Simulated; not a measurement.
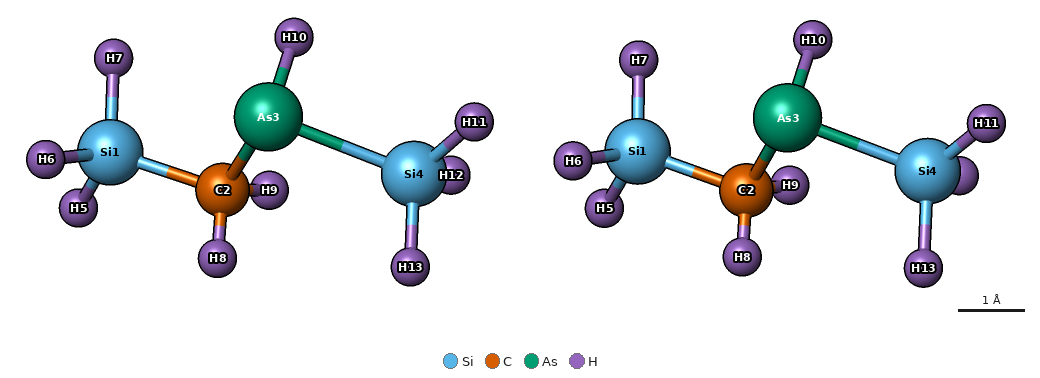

Two geometries of CH9AsSi2 (coarse preliminary run), drawn at one scale. One is the start of a relaxation, the other its converged end. Style: ball-and-stick. Shown at a tilt.

The calculation used RKS PBE-D4/def2-SVP. Settings: force threshold 0.03 eV/Å; at most 200 steps.

**Which geometry has the lower energy?**

The left one is the relaxed one. The start comes from a force field. The atom that moves furthest after the best rigid fit is H12 (0.18 Å). By element the largest moves are H 0.18 Å, Si 0.14 Å, As 0.07 Å, C 0.06 Å. Among the contacts that change: As3–Si4 2.287 → 2.389 Å, Si4–H11 1.414 → 1.507 Å, C2–As3 1.939 → 2.015 Å, Si1–C2 1.827 → 1.895 Å. Bond angles that change, for instance: Si1–C2–As3 107.8° → 112.0°, H12–Si4–H13 104.2° → 108.4°, As3–Si4–H12 109.1° → 112.8°. Over 3 geometry steps the energy falls by 9.15 kcal/mol. The largest force component goes from 2.2 to 0.03 eV/Å. Cost: 8.1 s on 4 threads of Arm Neoverse V1, with other jobs on the host.
